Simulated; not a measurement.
Single-point calculation of GeBNH6 (charge +1)

The run: single-point calculation of GeBNH6, charge +1, multiplicity 2. Method and program: PBE/def2-TZVP, UKS.

The geometry was optimised with PBE0/def2-SVP.

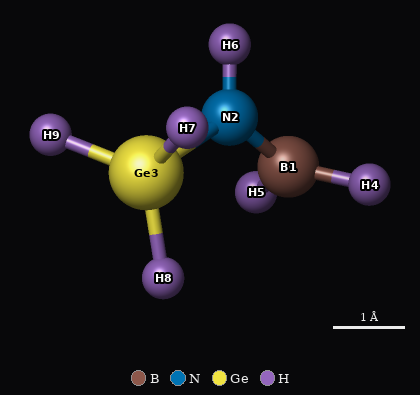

The input geometry (ball-and-stick view, seen at a tilt; atoms are numbered from 1 in the order of the input). Sticks mark near contacts. Bond lengths as drawn: B–H 1.21 Å, B–N 1.43 Å, Ge–H 1.52 to 1.53 Å, Ge–N 1.98 Å and H–N 1.03 Å.

Input file:
```yaml
crystal:
  periodic: [false, false, false]
  atoms:
    - symbol: B
      position_ang: [-0.854631, 0.615675, -1.216745]
    - symbol: "N"
      position_ang: [0.113972, 0.646125, -0.170537]
    - symbol: Ge
      position_ang: [0.623778, -0.844929, 1.034470]
    - symbol: H
      position_ang: [-0.508807, 0.316351, -2.342217]
    - symbol: H
      position_ang: [-2.017372, 0.860050, -0.964216]
    - symbol: H
      position_ang: [0.614391, 1.533022, -0.011150]
    - symbol: H
      position_ang: [2.115612, -0.953596, 0.729611]
    - symbol: H
      position_ang: [-0.261996, -1.978202, 0.534103]
    - symbol: H
      position_ang: [0.263653, -0.240596, 2.389581]
basis:
  gaussian:
    orbitals: def2-TZVP
total_charge: 1
magnetization:
  spin_polarized: true
  initial_magnetization: 1
hamiltonian:
  xc: pbe
```

Hardware: 1 thread of Arm Neoverse V2, 24 GiB of memory available, shared host.

Command:
```bash
dft run molecule.yaml --threads 1 --pin off --max-ram 3480MiB --events-out events.jsonl --progress --plain --runs-dir runs
```

Log:
```
Functional definition: PBE
  name "PBE"
  parameter kappa = 0.804
  parameter beta = 0.06672455060314922
  exchange = pbe_x(kappa = kappa, mu = beta*pi^2/3)
  correlation = pbe_c(beta = beta)
946 factors; their error is unknown
mean field evaluation 1: about -58736.2345 eV, gradient 7.5e1 eV
mean field evaluation 2: about -58543.8981 eV, gradient 1.4e2 eV
mean field evaluation 4: about -58759.7715 eV, gradient 1.9e1 eV
mean field evaluation 8: about -58762.5036 eV, gradient 7.5e-1 eV
mean field evaluation 16: about -58762.4838 eV, gradient 3.0e-3 eV
mean field -58762.48379230 eV, -2159.4814487248 hartree, gradient 9.5e-6 eV, S^2 0.753704; 0 other end points of the search recorded, 0 dependent functions left out
reference -58762.48383611 eV, -2159.4814503351 hartree; 25, 24 occupied and 121, 122 virtual orbitals, 946 factors
Total energy: -58762.48383611 eV, -2159.4814503351 hartree
```

Summary:

- outcome: converged
- total energy: −2159.481450 hartree
- basis functions: 146
- ⟨S²⟩: 0.754
- SCF solution under orbital rotations: stable
- wall time: 5.1 s
- peak memory: 0.18 GiB
